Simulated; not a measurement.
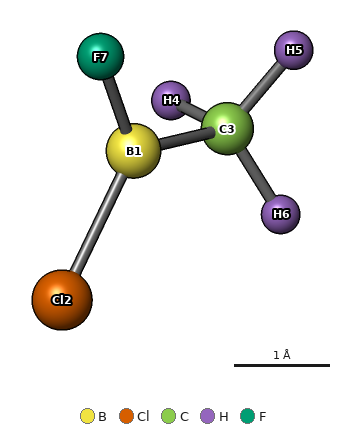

*The structure as given in the input (ball-and-stick view, seen at a tilt; atoms are numbered from 1 in the order of the input).*

Bond lengths as drawn: B–C 1.56 Å, B–Cl 1.77 Å, B–F 1.32 Å and C–H 1.10 to 1.11 Å.

**Molecular dynamics, with input and output: CH3BClF (part 1 of 4)**

The run: molecular dynamics of CH3BClF. Method and program: RKS B3LYP-D4/def2-SVP.

It belongs to a series of runs on one base structure; here: dynamics from the start. Figures and captions count atoms from 1; the log counts them from 0 in places.

Input:
```yaml
crystal:
  periodic: [false, false, false]
  atoms:
    - { symbol: B, position_ang: [0.030177, 0.011104, 0.014262] }
    - { symbol: Cl, position_ang: [-0.033146, -0.009558, 1.783616] }
    - { symbol: C, position_ang: [1.372503, 0.029749, -0.780511] }
    - { symbol: H, position_ang: [1.680672, -1.018853, -0.953918] }
    - { symbol: H, position_ang: [1.253817, 0.495964, -1.771315] }
    - { symbol: H, position_ang: [2.19121, 0.517598, -0.232854] }
    - { symbol: F, position_ang: [-1.133233, -0.026104, -0.615079] }
basis:
  gaussian: { orbitals: def2-SVP }
hamiltonian:
  xc: b3lyp
  dispersion: d4
md:
  timestep: 0.5
  n_steps: 500
  ensemble: nvt_langevin
  temperature: 1500.0
  initial_velocities: maxwell_boltzmann
  seed: 119811
  friction: 0.001
```

Run on 2 threads of Intel Xeon @ 2.50GHz (Skylake/Cascade Lake), 32 GiB of memory available, shared host.

Run as:
```bash
dft run input.yaml --threads 2 --pin off --max-ram 3072MiB --backend cpu --events-out ev --progress --plain --runs-dir out
```

Log:
```
Engine: dft, x86_64-unknown-linux-gnu
Functional definition: B3LYP
  parameter a0 = 0.2
  parameter ax = 0.72
  parameter ac = 0.81
  exchange = (1 - a0 - ax)*slater_x + ax*b88_x + a0*exact_x
  correlation = (1 - ac)*vwn_rpa_c + ac*lyp_c
804 factors; integrals over basis functions are off by at most 4.1e-4 eV
mean field evaluation 1: about -16993.0906 eV, gradient 4.8e1 eV
mean field evaluation 2: about -16990.9985 eV, gradient 5.6e1 eV
mean field evaluation 4: about -16998.0628 eV, gradient 2.2e0 eV
mean field evaluation 8: about -16998.1046 eV, gradient 1.8e-1 eV
mean field evaluation 16: about -16998.1047 eV, gradient 2.2e-5 eV
mean field -16998.10465978 eV, -624.6688245177 hartree, gradient 2.2e-5 eV, S^2 0.000000; 0 other end points of the search recorded, 0 dependent functions left out
the calculation of the forces begins
reference -16998.10486172 eV, -624.6688319390 hartree; 20, 20 occupied and 55, 55 virtual orbitals, 804 factors
md step     0: t =     0.00 fs  T =  1285.7 K  F+E_penalty+E_count = -16998.28787128 eV  E_kin = 1.163340 eV  (25 SCF iters)
these checks for a lower state are left out or cut short: starts, cluster_reference, orbital_swaps, neighbouring_geometries, increment
804 factors; integrals over basis functions are off by at most 4.1e-4 eV
mean field -16998.07390896 eV, -624.6676944460 hartree, gradient 8.6e-6 eV, S^2 0.000000; 0 other end points of the search recorded, 0 dependent functions left out
the calculation of the forces begins
reference -16998.07411140 eV, -624.6677018855 hartree; 20, 20 occupied and 55, 55 virtual orbitals, 804 factors
md step     1: t =     0.50 fs  T =  1238.4 K  F+E_penalty+E_count = -16998.25724549 eV  E_kin = 1.120571 eV  (31 SCF iters, 3 dispersion substeps)
[... from here on the SCF iterations and repeated set-up lines of each step are left out, up to the last step ...]
md step     2: t =     1.00 fs  T =  1113.2 K  F+E_penalty+E_count = -16998.17122593 eV  E_kin = 1.007242 eV  (30 SCF iters, 3 dispersion substeps)
md step     3: t =     1.50 fs  T =   973.1 K  F+E_penalty+E_count = -16998.05252737 eV  E_kin = 0.880509 eV  (30 SCF iters, 3 dispersion substeps)
md step     4: t =     2.00 fs  T =   847.8 K  F+E_penalty+E_count = -16997.93395747 eV  E_kin = 0.767110 eV  (30 SCF iters, 3 dispersion substeps)
md step     5: t =     2.50 fs  T =   737.9 K  F+E_penalty+E_count = -16997.84663605 eV  E_kin = 0.667626 eV  (30 SCF iters, 3 dispersion substeps)
md step     6: t =     3.00 fs  T =   666.1 K  F+E_penalty+E_count = -16997.80242781 eV  E_kin = 0.602667 eV  (30 SCF iters, 3 dispersion substeps)
md step     7: t =     3.50 fs  T =   665.7 K  F+E_penalty+E_count = -16997.79574523 eV  E_kin = 0.602334 eV  (30 SCF iters, 3 dispersion substeps)
md step     8: t =     4.00 fs  T =   674.8 K  F+E_penalty+E_count = -16997.80463626 eV  E_kin = 0.610589 eV  (30 SCF iters, 3 dispersion substeps)
md step     9: t =     4.50 fs  T =   667.6 K  F+E_penalty+E_count = -16997.80500848 eV  E_kin = 0.604070 eV  (30 SCF iters, 3 dispersion substeps)
md step    10: t =     5.00 fs  T =   642.9 K  F+E_penalty+E_count = -16997.78534384 eV  E_kin = 0.581667 eV  (30 SCF iters, 3 dispersion substeps)
md step    11: t =     5.50 fs  T =   597.8 K  F+E_penalty+E_count = -16997.74527729 eV  E_kin = 0.540889 eV  (31 SCF iters, 3 dispersion substeps)
md step    12: t =     6.00 fs  T =   511.4 K  F+E_penalty+E_count = -16997.69280144 eV  E_kin = 0.462748 eV  (30 SCF iters, 3 dispersion substeps)
md step    13: t =     6.50 fs  T =   459.1 K  F+E_penalty+E_count = -16997.63632781 eV  E_kin = 0.415397 eV  (30 SCF iters, 3 dispersion substeps)
md step    14: t =     7.00 fs  T =   423.3 K  F+E_penalty+E_count = -16997.58386045 eV  E_kin = 0.383041 eV  (30 SCF iters, 3 dispersion substeps)
md step    15: t =     7.50 fs  T =   394.7 K  F+E_penalty+E_count = -16997.54790746 eV  E_kin = 0.357156 eV  (31 SCF iters, 3 dispersion substeps)
md step    16: t =     8.00 fs  T =   411.8 K  F+E_penalty+E_count = -16997.54257955 eV  E_kin = 0.372636 eV  (26 SCF iters, 3 dispersion substeps)
md step    17: t =     8.50 fs  T =   471.4 K  F+E_penalty+E_count = -16997.57736806 eV  E_kin = 0.426540 eV  (31 SCF iters, 3 dispersion substeps)
md step    18: t =     9.00 fs  T =   564.1 K  F+E_penalty+E_count = -16997.65390774 eV  E_kin = 0.510440 eV  (31 SCF iters, 3 dispersion substeps)
md step    19: t =     9.50 fs  T =   665.7 K  F+E_penalty+E_count = -16997.75923378 eV  E_kin = 0.602326 eV  (30 SCF iters, 3 dispersion substeps)
md step    20: t =    10.00 fs  T =   814.5 K  F+E_penalty+E_count = -16997.87227802 eV  E_kin = 0.736981 eV  (30 SCF iters, 3 dispersion substeps)
md step    21: t =    10.50 fs  T =   914.7 K  F+E_penalty+E_count = -16997.96540810 eV  E_kin = 0.827617 eV  (30 SCF iters, 3 dispersion substeps)
md step    22: t =    11.00 fs  T =   936.5 K  F+E_penalty+E_count = -16998.01532774 eV  E_kin = 0.847338 eV  (30 SCF iters, 3 dispersion substeps)
md step    23: t =    11.50 fs  T =   944.3 K  F+E_penalty+E_count = -16998.01495254 eV  E_kin = 0.854450 eV  (30 SCF iters, 3 dispersion substeps)
md step    24: t =    12.00 fs  T =   904.3 K  F+E_penalty+E_count = -16997.97352751 eV  E_kin = 0.818226 eV  (30 SCF iters, 3 dispersion substeps)
md step    25: t =    12.50 fs  T =   829.1 K  F+E_penalty+E_count = -16997.91491937 eV  E_kin = 0.750183 eV  (30 SCF iters, 3 dispersion substeps)
md step    26: t =    13.00 fs  T =   773.0 K  F+E_penalty+E_count = -16997.86653531 eV  E_kin = 0.699452 eV  (30 SCF iters, 3 dispersion substeps)
md step    27: t =    13.50 fs  T =   756.1 K  F+E_penalty+E_count = -16997.85026326 eV  E_kin = 0.684127 eV  (30 SCF iters, 3 dispersion substeps)
md step    28: t =    14.00 fs  T =   783.9 K  F+E_penalty+E_count = -16997.86379060 eV  E_kin = 0.709326 eV  (30 SCF iters, 3 dispersion substeps)
md step    29: t =    14.50 fs  T =   831.2 K  F+E_penalty+E_count = -16997.88729672 eV  E_kin = 0.752114 eV  (30 SCF iters, 3 dispersion substeps)
md step    30: t =    15.00 fs  T =   835.0 K  F+E_penalty+E_count = -16997.89790968 eV  E_kin = 0.755499 eV  (30 SCF iters, 3 dispersion substeps)
md step    31: t =    15.50 fs  T =   833.6 K  F+E_penalty+E_count = -16997.88027736 eV  E_kin = 0.754255 eV  (30 SCF iters, 3 dispersion substeps)
md step    32: t =    16.00 fs  T =   784.9 K  F+E_penalty+E_count = -16997.83241149 eV  E_kin = 0.710168 eV  (30 SCF iters, 3 dispersion substeps)
md step    33: t =    16.50 fs  T =   694.0 K  F+E_penalty+E_count = -16997.75993479 eV  E_kin = 0.627944 eV  (30 SCF iters, 3 dispersion substeps)
md step    34: t =    17.00 fs  T =   603.6 K  F+E_penalty+E_count = -16997.67244457 eV  E_kin = 0.546126 eV  (26 SCF iters, 3 dispersion substeps)
md step    35: t =    17.50 fs  T =   513.3 K  F+E_penalty+E_count = -16997.57917088 eV  E_kin = 0.464413 eV  (30 SCF iters, 3 dispersion substeps)
md step    36: t =    18.00 fs  T =   436.8 K  F+E_penalty+E_count = -16997.48973930 eV  E_kin = 0.395218 eV  (30 SCF iters, 3 dispersion substeps)
md step    37: t =    18.50 fs  T =   353.6 K  F+E_penalty+E_count = -16997.42046858 eV  E_kin = 0.319940 eV  (31 SCF iters, 3 dispersion substeps)
md step    38: t =    19.00 fs  T =   310.1 K  F+E_penalty+E_count = -16997.38971901 eV  E_kin = 0.280554 eV  (31 SCF iters, 3 dispersion substeps)
md step    39: t =    19.50 fs  T =   322.9 K  F+E_penalty+E_count = -16997.40633742 eV  E_kin = 0.292209 eV  (30 SCF iters, 3 dispersion substeps)
md step    40: t =    20.00 fs  T =   394.1 K  F+E_penalty+E_count = -16997.46698627 eV  E_kin = 0.356547 eV  (30 SCF iters, 3 dispersion substeps)
md step    41: t =    20.50 fs  T =   459.2 K  F+E_penalty+E_count = -16997.55353145 eV  E_kin = 0.415448 eV  (30 SCF iters, 3 dispersion substeps)
md step    42: t =    21.00 fs  T =   575.5 K  F+E_penalty+E_count = -16997.64516425 eV  E_kin = 0.520723 eV  (30 SCF iters, 3 dispersion substeps)
md step    43: t =    21.50 fs  T =   675.3 K  F+E_penalty+E_count = -16997.71925020 eV  E_kin = 0.610986 eV  (30 SCF iters, 3 dispersion substeps)
md step    44: t =    22.00 fs  T =   716.5 K  F+E_penalty+E_count = -16997.75656541 eV  E_kin = 0.648310 eV  (30 SCF iters, 3 dispersion substeps)
md step    45: t =    22.50 fs  T =   686.1 K  F+E_penalty+E_count = -16997.75191494 eV  E_kin = 0.620806 eV  (30 SCF iters, 3 dispersion substeps)
md step    46: t =    23.00 fs  T =   667.8 K  F+E_penalty+E_count = -16997.71371281 eV  E_kin = 0.604250 eV  (30 SCF iters, 3 dispersion substeps)
md step    47: t =    23.50 fs  T =   594.4 K  F+E_penalty+E_count = -16997.66312277 eV  E_kin = 0.537819 eV  (30 SCF iters, 3 dispersion substeps)
md step    48: t =    24.00 fs  T =   582.6 K  F+E_penalty+E_count = -16997.62837960 eV  E_kin = 0.527150 eV  (30 SCF iters, 3 dispersion substeps)
md step    49: t =    24.50 fs  T =   594.6 K  F+E_penalty+E_count = -16997.63229102 eV  E_kin = 0.537966 eV  (30 SCF iters, 3 dispersion substeps)
md step    50: t =    25.00 fs  T =   662.0 K  F+E_penalty+E_count = -16997.68028375 eV  E_kin = 0.598967 eV  (30 SCF iters, 3 dispersion substeps)
md step    51: t =    25.50 fs  T =   756.2 K  F+E_penalty+E_count = -16997.75382070 eV  E_kin = 0.684269 eV  (30 SCF iters, 3 dispersion substeps)
md step    52: t =    26.00 fs  T =   828.7 K  F+E_penalty+E_count = -16997.82038145 eV  E_kin = 0.749785 eV  (27 SCF iters, 3 dispersion substeps)
md step    53: t =    26.50 fs  T =   863.8 K  F+E_penalty+E_count = -16997.85631233 eV  E_kin = 0.781575 eV  (30 SCF iters, 3 dispersion substeps)
md step    54: t =    27.00 fs  T =   846.0 K  F+E_penalty+E_count = -16997.85069341 eV  E_kin = 0.765433 eV  (30 SCF iters, 3 dispersion substeps)
md step    55: t =    27.50 fs  T =   792.8 K  F+E_penalty+E_count = -16997.80261447 eV  E_kin = 0.717369 eV  (30 SCF iters, 3 dispersion substeps)
md step    56: t =    28.00 fs  T =   715.1 K  F+E_penalty+E_count = -16997.72089160 eV  E_kin = 0.647009 eV  (30 SCF iters, 3 dispersion substeps)
md step    57: t =    28.50 fs  T =   611.8 K  F+E_penalty+E_count = -16997.62076509 eV  E_kin = 0.553612 eV  (30 SCF iters, 3 dispersion substeps)
md step    58: t =    29.00 fs  T =   497.7 K  F+E_penalty+E_count = -16997.52577505 eV  E_kin = 0.450364 eV  (30 SCF iters, 3 dispersion substeps)
md step    59: t =    29.50 fs  T =   442.5 K  F+E_penalty+E_count = -16997.45944373 eV  E_kin = 0.400404 eV  (31 SCF iters, 3 dispersion substeps)
md step    60: t =    30.00 fs  T =   428.9 K  F+E_penalty+E_count = -16997.43604352 eV  E_kin = 0.388077 eV  (32 SCF iters, 3 dispersion substeps)
md step    61: t =    30.50 fs  T =   458.2 K  F+E_penalty+E_count = -16997.45718566 eV  E_kin = 0.414612 eV  (31 SCF iters, 3 dispersion substeps)
md step    62: t =    31.00 fs  T =   523.5 K  F+E_penalty+E_count = -16997.51225417 eV  E_kin = 0.473645 eV  (31 SCF iters, 3 dispersion substeps)
md step    63: t =    31.50 fs  T =   611.6 K  F+E_penalty+E_count = -16997.58426384 eV  E_kin = 0.553360 eV  (30 SCF iters, 3 dispersion substeps)
md step    64: t =    32.00 fs  T =   678.2 K  F+E_penalty+E_count = -16997.65098718 eV  E_kin = 0.613639 eV  (30 SCF iters, 3 dispersion substeps)
md step    65: t =    32.50 fs  T =   730.6 K  F+E_penalty+E_count = -16997.69341827 eV  E_kin = 0.661016 eV  (30 SCF iters, 3 dispersion substeps)
md step    66: t =    33.00 fs  T =   749.8 K  F+E_penalty+E_count = -16997.70252465 eV  E_kin = 0.678419 eV  (30 SCF iters, 3 dispersion substeps)
md step    67: t =    33.50 fs  T =   712.4 K  F+E_penalty+E_count = -16997.67923075 eV  E_kin = 0.644619 eV  (30 SCF iters, 3 dispersion substeps)
md step    68: t =    34.00 fs  T =   673.2 K  F+E_penalty+E_count = -16997.63844672 eV  E_kin = 0.609132 eV  (30 SCF iters, 3 dispersion substeps)
md step    69: t =    34.50 fs  T =   646.1 K  F+E_penalty+E_count = -16997.61040150 eV  E_kin = 0.584576 eV  (30 SCF iters, 3 dispersion substeps)
md step    70: t =    35.00 fs  T =   674.8 K  F+E_penalty+E_count = -16997.62393460 eV  E_kin = 0.610546 eV  (26 SCF iters, 3 dispersion substeps)
md step    71: t =    35.50 fs  T =   746.5 K  F+E_penalty+E_count = -16997.68901777 eV  E_kin = 0.675442 eV  (30 SCF iters, 3 dispersion substeps)
md step    72: t =    36.00 fs  T =   855.2 K  F+E_penalty+E_count = -16997.79072851 eV  E_kin = 0.773793 eV  (30 SCF iters, 3 dispersion substeps)
md step    73: t =    36.50 fs  T =   965.9 K  F+E_penalty+E_count = -16997.89616503 eV  E_kin = 0.873968 eV  (30 SCF iters, 3 dispersion substeps)
md step    74: t =    37.00 fs  T =  1040.7 K  F+E_penalty+E_count = -16997.97560273 eV  E_kin = 0.941614 eV  (30 SCF iters, 3 dispersion substeps)
md step    75: t =    37.50 fs  T =  1080.2 K  F+E_penalty+E_count = -16998.01019891 eV  E_kin = 0.977422 eV  (30 SCF iters, 3 dispersion substeps)
md step    76: t =    38.00 fs  T =  1076.7 K  F+E_penalty+E_count = -16997.99517368 eV  E_kin = 0.974212 eV  (30 SCF iters, 3 dispersion substeps)
md step    77: t =    38.50 fs  T =   995.1 K  F+E_penalty+E_count = -16997.93481653 eV  E_kin = 0.900362 eV  (30 SCF iters, 3 dispersion substeps)
md step    78: t =    39.00 fs  T =   908.6 K  F+E_penalty+E_count = -16997.84163150 eV  E_kin = 0.822140 eV  (30 SCF iters, 3 dispersion substeps)
md step    79: t =    39.50 fs  T =   797.5 K  F+E_penalty+E_count = -16997.73676068 eV  E_kin = 0.721627 eV  (30 SCF iters, 3 dispersion substeps)
md step    80: t =    40.00 fs  T =   671.2 K  F+E_penalty+E_count = -16997.64740517 eV  E_kin = 0.607358 eV  (30 SCF iters, 3 dispersion substeps)
md step    81: t =    40.50 fs  T =   628.1 K  F+E_penalty+E_count = -16997.59548617 eV  E_kin = 0.568360 eV  (30 SCF iters, 3 dispersion substeps)
md step    82: t =    41.00 fs  T =   621.0 K  F+E_penalty+E_count = -16997.59170829 eV  E_kin = 0.561937 eV  (30 SCF iters, 3 dispersion substeps)
md step    83: t =    41.50 fs  T =   685.2 K  F+E_penalty+E_count = -16997.63152348 eV  E_kin = 0.619986 eV  (30 SCF iters, 3 dispersion substeps)
md step    84: t =    42.00 fs  T =   736.3 K  F+E_penalty+E_count = -16997.69662043 eV  E_kin = 0.666259 eV  (30 SCF iters, 3 dispersion substeps)
md step    85: t =    42.50 fs  T =   815.6 K  F+E_penalty+E_count = -16997.76558477 eV  E_kin = 0.737961 eV  (30 SCF iters, 3 dispersion substeps)
md step    86: t =    43.00 fs  T =   873.3 K  F+E_penalty+E_count = -16997.81616477 eV  E_kin = 0.790154 eV  (30 SCF iters, 3 dispersion substeps)
md step    87: t =    43.50 fs  T =   891.5 K  F+E_penalty+E_count = -16997.83212095 eV  E_kin = 0.806689 eV  (30 SCF iters, 3 dispersion substeps)
md step    88: t =    44.00 fs  T =   837.0 K  F+E_penalty+E_count = -16997.80905608 eV  E_kin = 0.757311 eV  (26 SCF iters, 3 dispersion substeps)
md step    89: t =    44.50 fs  T =   777.9 K  F+E_penalty+E_count = -16997.75467753 eV  E_kin = 0.703876 eV  (30 SCF iters, 3 dispersion substeps)
md step    90: t =    45.00 fs  T =   688.8 K  F+E_penalty+E_count = -16997.68937580 eV  E_kin = 0.623256 eV  (30 SCF iters, 3 dispersion substeps)
md step    91: t =    45.50 fs  T =   634.9 K  F+E_penalty+E_count = -16997.64450733 eV  E_kin = 0.574476 eV  (30 SCF iters, 3 dispersion substeps)
md step    92: t =    46.00 fs  T =   638.6 K  F+E_penalty+E_count = -16997.65053459 eV  E_kin = 0.577858 eV  (30 SCF iters, 3 dispersion substeps)
md step    93: t =    46.50 fs  T =   718.3 K  F+E_penalty+E_count = -16997.72169288 eV  E_kin = 0.649937 eV  (30 SCF iters, 3 dispersion substeps)
md step    94: t =    47.00 fs  T =   845.5 K  F+E_penalty+E_count = -16997.84548060 eV  E_kin = 0.764986 eV  (30 SCF iters, 3 dispersion substeps)
md step    95: t =    47.50 fs  T =  1009.9 K  F+E_penalty+E_count = -16997.98626274 eV  E_kin = 0.913765 eV  (30 SCF iters, 3 dispersion substeps)
md step    96: t =    48.00 fs  T =  1146.9 K  F+E_penalty+E_count = -16998.09995706 eV  E_kin = 1.037748 eV  (30 SCF iters, 3 dispersion substeps)
md step    97: t =    48.50 fs  T =  1203.4 K  F+E_penalty+E_count = -16998.15560289 eV  E_kin = 1.088868 eV  (30 SCF iters, 3 dispersion substeps)
md step    98: t =    49.00 fs  T =  1180.3 K  F+E_penalty+E_count = -16998.14674376 eV  E_kin = 1.067981 eV  (30 SCF iters, 3 dispersion substeps)
md step    99: t =    49.50 fs  T =  1105.4 K  F+E_penalty+E_count = -16998.08329724 eV  E_kin = 1.000185 eV  (30 SCF iters, 3 dispersion substeps)
md step   100: t =    50.00 fs  T =   986.1 K  F+E_penalty+E_count = -16997.98462337 eV  E_kin = 0.892201 eV  (31 SCF iters, 3 dispersion substeps)
md step   101: t =    50.50 fs  T =   854.3 K  F+E_penalty+E_count = -16997.87808237 eV  E_kin = 0.772971 eV  (30 SCF iters, 3 dispersion substeps)
md step   102: t =    51.00 fs  T =   762.1 K  F+E_penalty+E_count = -16997.78684545 eV  E_kin = 0.689544 eV  (30 SCF iters, 3 dispersion substeps)
md step   103: t =    51.50 fs  T =   676.4 K  F+E_penalty+E_count = -16997.72707408 eV  E_kin = 0.612007 eV  (30 SCF iters, 3 dispersion substeps)
md step   104: t =    52.00 fs  T =   667.6 K  F+E_penalty+E_count = -16997.70594063 eV  E_kin = 0.604080 eV  (30 SCF iters, 3 dispersion substeps)
md step   105: t =    52.50 fs  T =   692.5 K  F+E_penalty+E_count = -16997.71409830 eV  E_kin = 0.626625 eV  (30 SCF iters, 3 dispersion substeps)
md step   106: t =    53.00 fs  T =   724.8 K  F+E_penalty+E_count = -16997.73934990 eV  E_kin = 0.655773 eV  (26 SCF iters, 3 dispersion substeps)
md step   107: t =    53.50 fs  T =   757.1 K  F+E_penalty+E_count = -16997.77174447 eV  E_kin = 0.685038 eV  (30 SCF iters, 3 dispersion substeps)
md step   108: t =    54.00 fs  T =   777.3 K  F+E_penalty+E_count = -16997.80152426 eV  E_kin = 0.703354 eV  (30 SCF iters, 3 dispersion substeps)
md step   109: t =    54.50 fs  T =   794.1 K  F+E_penalty+E_count = -16997.82088361 eV  E_kin = 0.718543 eV  (30 SCF iters, 3 dispersion substeps)
md step   110: t =    55.00 fs  T =   790.3 K  F+E_penalty+E_count = -16997.82224670 eV  E_kin = 0.715124 eV  (30 SCF iters, 3 dispersion substeps)
md step   111: t =    55.50 fs  T =   778.8 K  F+E_penalty+E_count = -16997.80287744 eV  E_kin = 0.704629 eV  (30 SCF iters, 3 dispersion substeps)
md step   112: t =    56.00 fs  T =   737.8 K  F+E_penalty+E_count = -16997.76940763 eV  E_kin = 0.667564 eV  (30 SCF iters, 3 dispersion substeps)
md step   113: t =    56.50 fs  T =   707.7 K  F+E_penalty+E_count = -16997.73815224 eV  E_kin = 0.640378 eV  (30 SCF iters, 3 dispersion substeps)
md step   114: t =    57.00 fs  T =   706.1 K  F+E_penalty+E_count = -16997.73011355 eV  E_kin = 0.638886 eV  (30 SCF iters, 3 dispersion substeps)
md step   115: t =    57.50 fs  T =   737.5 K  F+E_penalty+E_count = -16997.76452609 eV  E_kin = 0.667286 eV  (30 SCF iters, 3 dispersion substeps)
md step   116: t =    58.00 fs  T =   812.6 K  F+E_penalty+E_count = -16997.84633869 eV  E_kin = 0.735289 eV  (30 SCF iters, 3 dispersion substeps)
md step   117: t =    58.50 fs  T =   923.9 K  F+E_penalty+E_count = -16997.95329349 eV  E_kin = 0.835959 eV  (30 SCF iters, 3 dispersion substeps)
md step   118: t =    59.00 fs  T =  1021.0 K  F+E_penalty+E_count = -16998.04454699 eV  E_kin = 0.923825 eV  (30 SCF iters, 3 dispersion substeps)
md step   119: t =    59.50 fs  T =  1074.9 K  F+E_penalty+E_count = -16998.08638035 eV  E_kin = 0.972614 eV  (30 SCF iters, 3 dispersion substeps)
md step   120: t =    60.00 fs  T =  1054.9 K  F+E_penalty+E_count = -16998.06911528 eV  E_kin = 0.954482 eV  (30 SCF iters, 3 dispersion substeps)
md step   121: t =    60.50 fs  T =   980.3 K  F+E_penalty+E_count = -16998.00334076 eV  E_kin = 0.886995 eV  (30 SCF iters, 3 dispersion substeps)
md step   122: t =    61.00 fs  T =   909.3 K  F+E_penalty+E_count = -16997.91481375 eV  E_kin = 0.822776 eV  (30 SCF iters, 3 dispersion substeps)
md step   123: t =    61.50 fs  T =   806.9 K  F+E_penalty+E_count = -16997.83388529 eV  E_kin = 0.730092 eV  (30 SCF iters, 3 dispersion substeps)
md step   124: t =    62.00 fs  T =   739.2 K  F+E_penalty+E_count = -16997.77753081 eV  E_kin = 0.668802 eV  (26 SCF iters, 3 dispersion substeps)
md step   125: t =    62.50 fs  T =   712.8 K  F+E_penalty+E_count = -16997.74916947 eV  E_kin = 0.644990 eV  (30 SCF iters, 3 dispersion substeps)
md step   126: t =    63.00 fs  T =   722.1 K  F+E_penalty+E_count = -16997.74454687 eV  E_kin = 0.653328 eV  (31 SCF iters, 3 dispersion substeps)
md step   127: t =    63.50 fs  T =   717.0 K  F+E_penalty+E_count = -16997.75622202 eV  E_kin = 0.648780 eV  (30 SCF iters, 3 dispersion substeps)
md step   128: t =    64.00 fs  T =   737.3 K  F+E_penalty+E_count = -16997.77755565 eV  E_kin = 0.667105 eV  (30 SCF iters, 3 dispersion substeps)
```

Cost: the B3LYP-D4/def2-SVP dynamics run behind this (7 atoms in its input) took 14 min of wall time on 2 threads of Intel Xeon Platinum 8175M (Skylake/Cascade Lake). The machine was shared, and the program was a development build.
